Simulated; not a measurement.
A series of calculations on GaH₃Cl

**1. Relaxation**

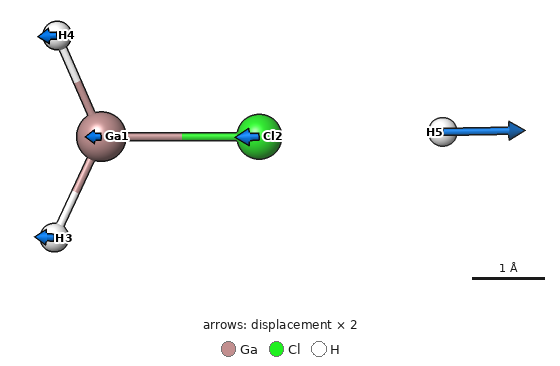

This is a relaxation of GaH₃Cl (multiplicity 2). The starting structure is drawn; blue arrows show the displacements, 2 times their true length. The two geometries are superimposed by the best rigid fit.

A ball-and-stick model, seen face on.

The run was meant to prepare an end point of a later path (reaction) calculation, from a guessed geometry; whether the relaxed structure still is that end point isn't judged here.

All numbers below come from UKS PBE0-D4/def2-SVP. Settings: collinear spin; force threshold 0.03 eV/Å; at most 50 steps.

> Atoms of which element are displaced furthest, and by how much?

Hydrogen: up to 0.59 Å, against 0.18 Å for chlorine.

> What happened in the run?

The largest move after the best rigid fit is that of H5, 0.59 Å. By element the largest moves are H 0.59 Å, Cl 0.18 Å, Ga 0.12 Å. Among the contacts that change: Ga1–Cl2 2.216 → 2.157 Å. Over 6 geometry steps the energy falls by 1.30 kcal/mol. Largest force component: 0.88 eV/Å at the start, 0.008 eV/Å at the end.

Limits of the set-up: the start holds two separate molecules, 2.6 Å apart at their closest, whose relative position is a soft coordinate.

**2. Relaxation**

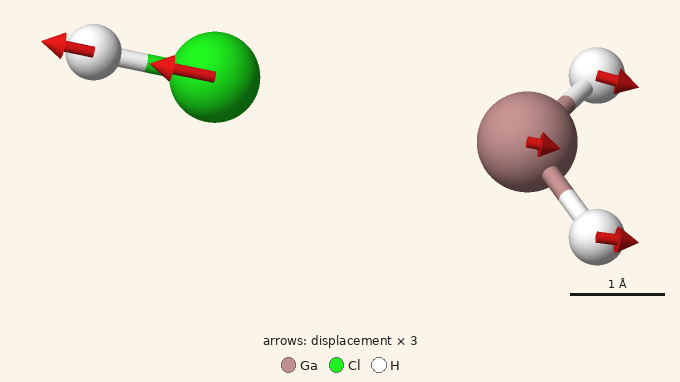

This is a relaxation of GaH₃Cl (multiplicity 2). The starting structure is drawn; red arrows show the displacements, magnified 3 times. The two geometries are superimposed by the best rigid fit.

Style: ball-and-stick. Shown from a free direction.

The run was meant to prepare an end point of a later path (reaction) calculation, from a guessed geometry; whether the relaxed structure still is that end point isn't judged here.

All numbers below come from UKS PBE0-D4/def2-SVP. (collinear spin; force threshold 0.03 eV/Å; at most 50 steps)

> What did the optimiser do to the structure, and how much energy did it gain?

After 3 geometry steps the energy has fallen by 0.93 kcal/mol. The largest force component goes from 1.2 to 0.0038 eV/Å. The atom that moves furthest after the best rigid fit is the Cl atom (0.24 Å). By element the largest moves are Cl 0.24 Å, H 0.19 Å, Ga 0.12 Å. Some distances before and after: Cl–Ga 3.441 → 3.804 Å, Cl–H 1.334 → 1.288 Å. Among the angles between lasting bonds that change: H–Ga–H 122.6° → 119.9°.

Limits of the set-up: the start holds two separate molecules, 3.4 Å apart at their closest, whose relative position is a soft coordinate.

**3. Path**

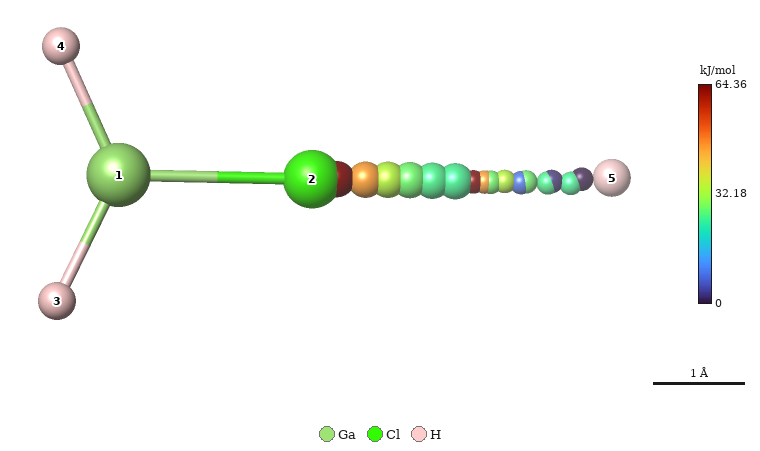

A nudged-elastic-band calculation for GaH3Cl (multiplicity 2), made up at the start of GaH₂Cl and H. Images are numbered from 0 (start) to 10 (end). The start is drawn whole; smaller spheres mark the moving atoms (Cl, H) in the later images, joined by lines and coloured by the energy of the image relative to the start. The picture is a ball-and-stick view, seen face on.

All numbers below come from UKS PBE0-D4/def2-SVP.

Input file:
```yaml
crystal:
  periodic: [false, false, false]
  atoms:
    - { symbol: Ga, position_ang: [0.004454, 0.000366, -0.248888] }
    - { symbol: Cl, position_ang: [0.027136, -0.002404, 1.907959] }
    - { symbol: H, position_ang: [1.407218, 0.000296, -0.927744] }
    - { symbol: H, position_ang: [-1.412241, 0.000307, -0.898155] }
    - { symbol: H, position_ang: [-0.026567, 0.001435, 5.246828] }
magnetization:
  spin_polarized: true
  initial_magnetization: 1
basis:
  gaussian: { orbitals: def2-SVP }
hamiltonian:
  xc: pbe0
  dispersion: d4
neb:
  order_check: false
  images: 9
  f_tol: 0.05
  max_iterations: 50
  final_atoms:
    - { symbol: Ga, position_ang: [-0.00060571, 0.00013746, -0.44350207] }
    - { symbol: Cl, position_ang: [0.00108438, -0.00040903, 3.36058152] }
    - { symbol: H, position_ang: [1.38195171, 0.00023418, -1.24344922] }
    - { symbol: H, position_ang: [-1.38382705, 0.00024151, -1.24230177] }
    - { symbol: H, position_ang: [0.00139666, -0.00020412, 4.64867153] }
  initial_path:
    images:
      - { positions_ang: [[0.004454, 0.000366, -0.248888], [0.027136, -0.002404, 1.907959], [1.407218, 0.000296, -0.927744], [-1.412241, 0.000307, -0.898155], [-0.026567, 0.001435, 5.246828]] }
      - { positions_ang: [[0.00355389, 0.00029716, -0.1991104], [0.0217223, -0.00192952, 2.0243672], [1.3976779, 0.0002434, -0.89920765], [-1.4017293, 0.00025444, -0.87551154], [-0.0212248, 0.00113452, 5.0294624]] }
      - { positions_ang: [[0.00265379, 0.00022831, -0.1493328], [0.01630861, -0.00145504, 2.1407754], [1.3881378, 0.0001908, -0.87067131], [-1.3912176, 0.00020189, -0.85286809], [-0.0158826, 0.00083404, 4.8120968]] }
      - { positions_ang: [[0.00175368, 0.00015947, -0.0995552], [0.01089491, -0.00098056, 2.2571836], [1.3785977, 0.0001382, -0.84213496], [-1.38070589, 0.00014933, -0.83022463], [-0.0105404, 0.00053356, 4.5947312]] }
      - { positions_ang: [[0.00085357, 9.063e-05, -0.0497776], [0.00548121, -0.00050608, 2.3735918], [1.3690576, 8.56e-05, -0.81359862], [-1.37019419, 9.678e-05, -0.80758118], [-0.00519819, 0.00023308, 4.3773656]] }
      - { positions_ang: [[-4.654e-05, 2.178e-05, 0.0], [6.751e-05, -3.16e-05, 2.49], [1.35951751, 3.3e-05, -0.78506227], [-1.35968249, 4.422e-05, -0.78493772], [0.00014401, -6.741e-05, 4.16]] }
      - { positions_ang: [[-0.00015837, 4.492e-05, -0.08870041], [0.00027089, -0.00010709, 2.6641163], [1.36400435, 7.324e-05, -0.87673966], [-1.3645114, 8.368e-05, -0.87641053], [0.00039454, -9.475e-05, 4.2577343]] }
      - { positions_ang: [[-0.0002702, 6.805e-05, -0.17740083], [0.00047426, -0.00018257, 2.83823261], [1.36849119, 0.00011347, -0.96841705], [-1.36934031, 0.00012314, -0.96788334], [0.00064507, -0.00012209, 4.35546861]] }
      - { positions_ang: [[-0.00038204, 9.119e-05, -0.26610124], [0.00067764, -0.00025806, 3.01234891], [1.37297803, 0.00015371, -1.06009444], [-1.37416922, 0.0001626, -1.05935615], [0.0008956, -0.00014943, 4.45320292]] }
      - { positions_ang: [[-0.00049387, 0.00011433, -0.35480165], [0.00088101, -0.00033355, 3.18646522], [1.37746487, 0.00019394, -1.15177183], [-1.37899814, 0.00020205, -1.15082896], [0.00114613, -0.00017677, 4.55093722]] }
      - { positions_ang: [[-0.00060571, 0.00013746, -0.44350207], [0.00108438, -0.00040903, 3.36058152], [1.38195171, 0.00023418, -1.24344922], [-1.38382705, 0.00024151, -1.24230177], [0.00139666, -0.00020412, 4.64867153]] }
```

Command:
```bash
dft run input.yaml --threads 1 --pin off --max-ram 2048MiB --backend cpu --events-out ev --progress --plain --runs-dir out
```

### What moves, how far, and at what cost in energy?

Breaking: Ga1–Cl2 (2.16 → 2.44 at the top → 3.80 Å). Forming: Cl2–H5 (3.34 → 1.52 at the top → 1.29 Å). Forward barrier 64.4 kJ/mol, backward barrier 39.4 kJ/mol, with image 5 at the top; the reaction energy is +25.0 kJ/mol. The band converged in 7 iterations. The largest component of the band force went from 3.3 to 0.0084 eV/Å. The climbing image converged on the top of the path. Its vibrational analysis gives 2 imaginary modes over 30i cm⁻¹, so it isn't confirmed as a transition state.

Limits of the set-up: the start holds two separate molecules, 3.3 Å apart at their closest, whose relative position is a soft coordinate.

Cost: 5.4 min on 1 thread of AMD EPYC 7R43 64-Core Processor (Zen 3), on a shared host, peak memory 0.19 GiB.
